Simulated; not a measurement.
F₃In

Input

```
crystal:
  periodic: [false, false, false]
  atoms:
    - {symbol: In, position_ang: [0.000276, -0.001035, -0.001368]}
    - {symbol: F, position_ang: [1.142177, -1.455249, -0.530590]}
    - {symbol: F, position_ang: [-1.310906, 0.694601, -1.224432]}
    - {symbol: F, position_ang: [0.168454, 0.761683, 1.756390]}
basis:
  gaussian: {orbitals: def2-TZVP, initial_orbitals: start.molden}
hamiltonian: {xc: pbe0, dispersion: d4}
scf: {omitted_lower_state_checks: [starts]}
output: {forces: true, orbitals: {seedname: orbitals}}
```

Run with:

```sh
dft run in.yaml --threads 4 --pin off --events-out ev --progress --plain --max-ram 3916MiB
```

Geometry: r2SCAN-D4/def2-TZVP; core potentials replace the inner electrons of In.

Computed with RKS PBE0-D4/def2-TZVP.

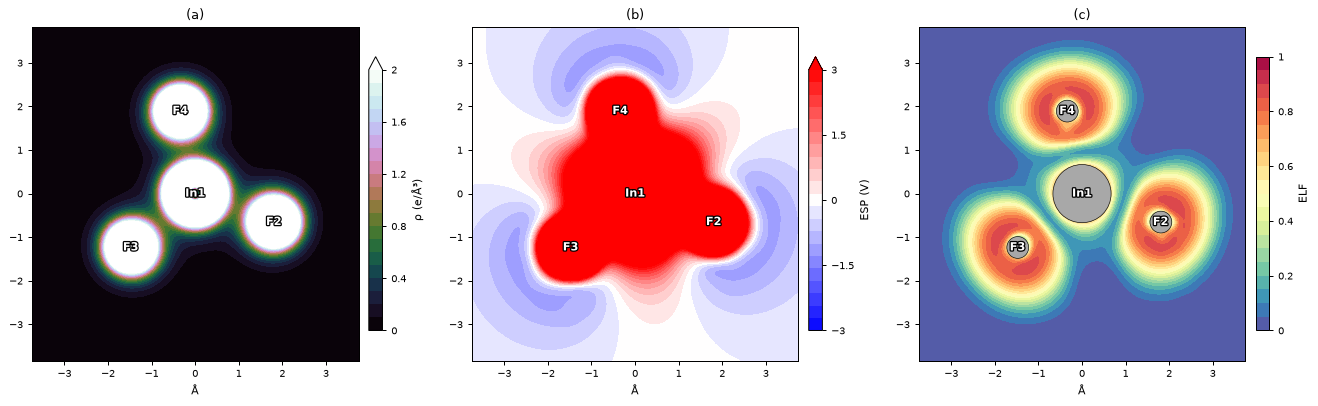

Figure 1. (a) electron density; (b) electrostatic potential; (c) ELF on the molecular plane. Grey discs cover the atomic cores in the ELF map.

What does the map show?

- The section cuts through In and F sites.
- In–F (1.92 Å): the density is about 0.85 e/Å³ at the midpoint; the ELF peaks at about 0.80 in the valence shell of F, 0.5 Å from its nucleus, and drops to about 0.15 between the two atoms.
- The ELF also peaks beside F3, F2 and F4, away from the bonds: lone-pair regions.
- In this plane, outside the dense part of the molecule, the potential is most negative (−1.1 V) near F2, F3 and F4.

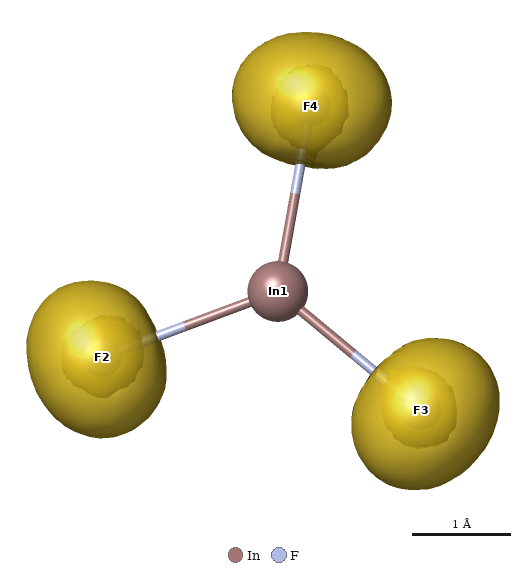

Figure 2. Isosurface of the electron localisation function at 0.75 (yellow), seen at a tilt. Core shells and regions of very low density are left out.

Identify the bonds, lone pairs and shells in this picture.

The ELF exceeds this value in three regions wrapped around F (the valence shell of each).

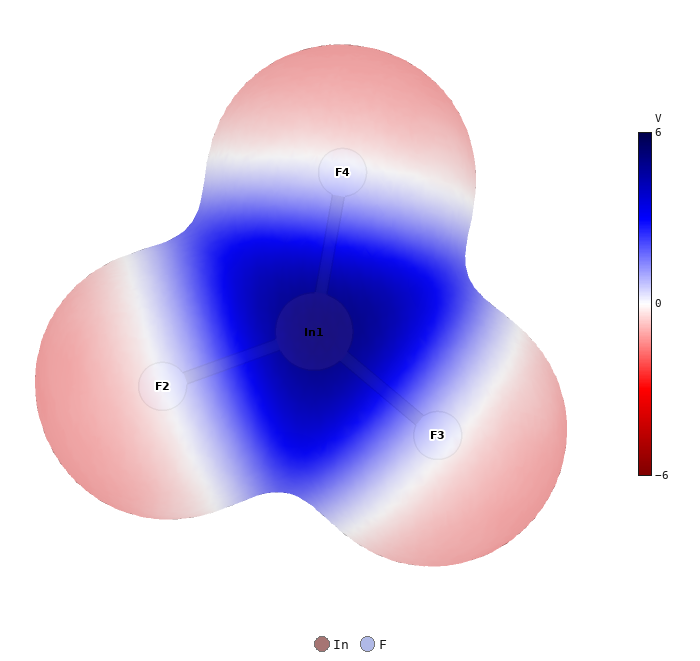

Figure 3. The electrostatic potential painted on the density surface at 0.002 e/bohr³, seen across its widest extent; the colour scale runs from red (negative) to blue (positive).

Where is the surface potential most negative and most positive?

The most negative region (about −1.0 V) lies over F2, F3 and F4, the most positive (about +5.0 V) over In1.

Timing: the PBE0-D4/def2-TZVP single point behind this (4 atoms in its input) took 1.2 s of wall time on 4 threads of Arm Neoverse V1. The host was shared, and the program was a development build.
